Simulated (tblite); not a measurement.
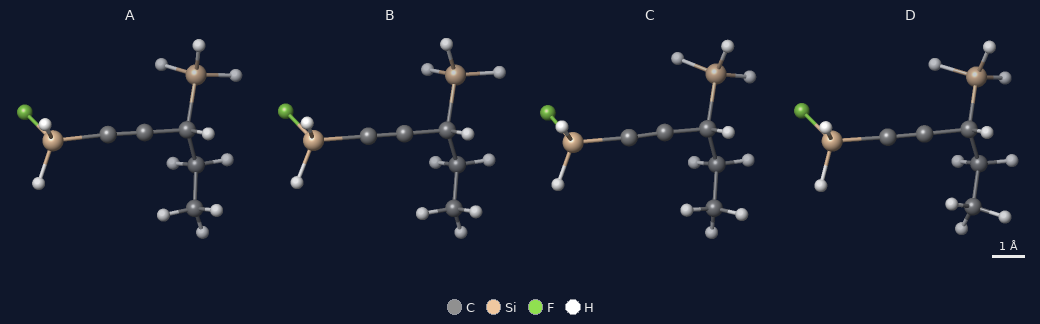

4 geometries from one relaxation of C₅H₁₁FSi₂, in shuffled order. Style: ball-and-stick. Shown at a tilt.

These are results of GFN2-xTB geometry optimisation, gas phase in tblite 0.8.0, not measurements. 

Question: Order the frames from highest to lowest energy.

Answer: D, C, A, B. They are steps 0, 27, 65, 121, at +0.521 eV, +0.065 eV, +0.016 eV relative to the last. After 121 geometry steps the energy has fallen by 0.521 eV. The largest move after the best rigid fit is that of an H atom, 0.84 Å. Largest moves by element: H 0.84 Å, F 0.28 Å, Si 0.21 Å, C 0.12 Å. Near-neighbour distances that change, for instance: F–Si 1.704 → 1.614 Å, C–H 1.139 → 1.089 Å, C–Si 1.878 → 1.921 Å, C–C 1.470 → 1.440 Å. Among the angles between lasting bonds that change: C–Si–H 113.4° → 107.2°, C–Si–H 105.9° → 111.9°, H–C–H 113.7° → 108.6°. Among other motions, groups turn about C–Si by about 35°, C–C by about 35°.

Time and hardware: the GFN2-xTB geometry optimisation behind this (19 atoms in its input) took 1.6 s of wall time on one thread of Arm Neoverse N1, with a peak memory of 0.18 GiB. The host was shared with other jobs, which can slow a run.
